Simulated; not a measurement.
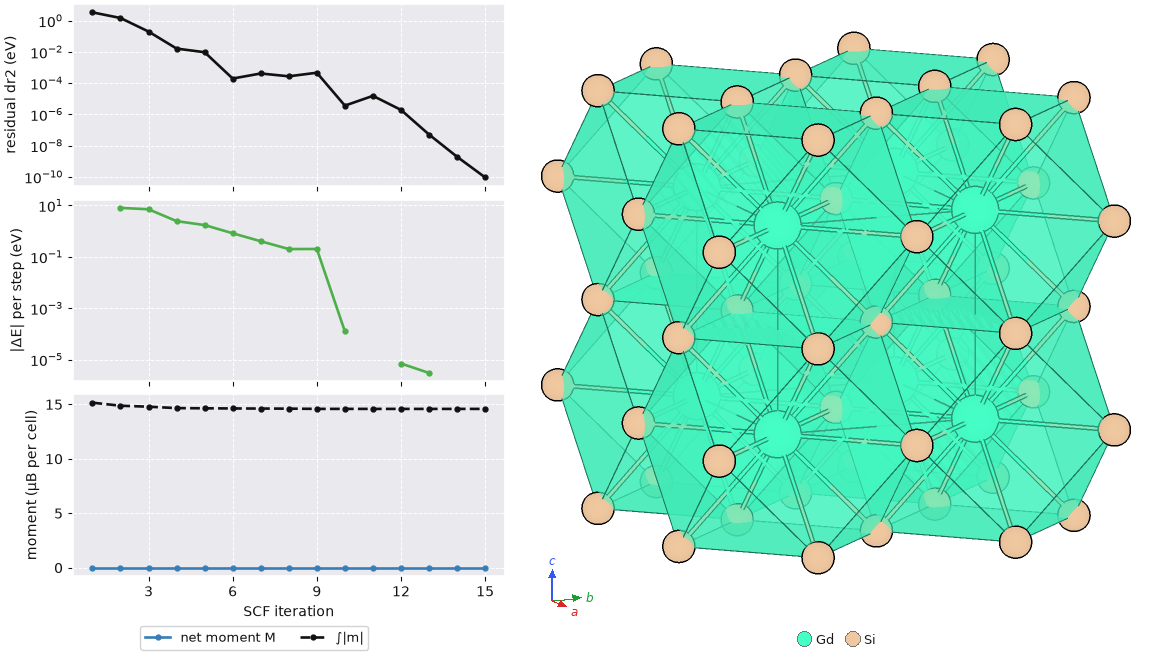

Beside the plot: the structure in its conventional cell.

The plot shows the SCF iterations of a calculation: density residual dr2, step-to-step change of the Harris–Foulkes energy, magnetic moments. Energy differences below 3 × 10⁻⁶ eV aren't drawn. dr2 is the charge part; the magnetisation has a residual of its own.

GdSi$_{3}$ (8 atoms in the cell), run with an electronic-structure code.

```
crystal:
  lattice:
    - [4.1679802821, 0.0, 0.0]
    - [0.0, 4.1679802821, 0.0]
    - [0.0, 0.0, 8.3119467024]
  atoms:
    - { symbol: Gd, position: [0.0, 0.0, 0.0], spin: 7.0 }
    - { symbol: Si, position: [0.0, 0.5, 0.2499998424] }
    - { symbol: Si, position: [0.5, 0.5, 0.0] }
    - { symbol: Si, position: [0.5, 0.0, 0.2499998424] }
    - { symbol: Gd, position: [0.0, 0.0, 0.5], spin: -7.0 }
    - { symbol: Si, position: [0.0, 0.5, 0.7500001576] }
    - { symbol: Si, position: [0.5, 0.5, 0.5] }
    - { symbol: Si, position: [0.5, 0.0, 0.7500001576] }
basis:
  ecutwfc: 420
  ecutrho_ratio: 4
kpoints:
  mp_grid: { grid: [8, 8, 4] }
hamiltonian:
  xc: pbe
  hubbard: { sites: [{ species: Gd, l: f, u_eff: 6.0 }] }
scf:
  occupations: { method: tetrahedron }
output:
  forces: true
  stress: true
magnetization:
  spin_polarized: true
```

Launched with:
```bash
dft run input.yaml --threads 2 --pin off --max-ram 2662MiB --backend cpu --events-out ev --progress --plain --runs-dir out
```

Question: How did this run end?

Answer: The run converged; it took 15 iterations. The residual falls unevenly and jumps up by a factor of two or more twice on the way down. The program keeps the magnetisation out of the quasi-Newton mixer until iteration 7 and then restarts the mixer with it. From the first spectrum the program read the system as a metal and chose the Kerker preconditioner.

Question: What is the residual at the start and at the end?

Answer: It starts near 3 and ends near 9 × 10⁻¹¹ eV.

Question: What happens to the magnetisation?

Answer: The net moment stays at 0.00 μB per cell. ∫|m| ends at 14.6 μB, so the local moments cancel.

Timing: the run behind this (8 atoms in its input) took 43 s of wall time on 2 threads of Arm Neoverse V2, with a peak memory of 0.91 GiB. The host was shared with other jobs. The program was a development build.
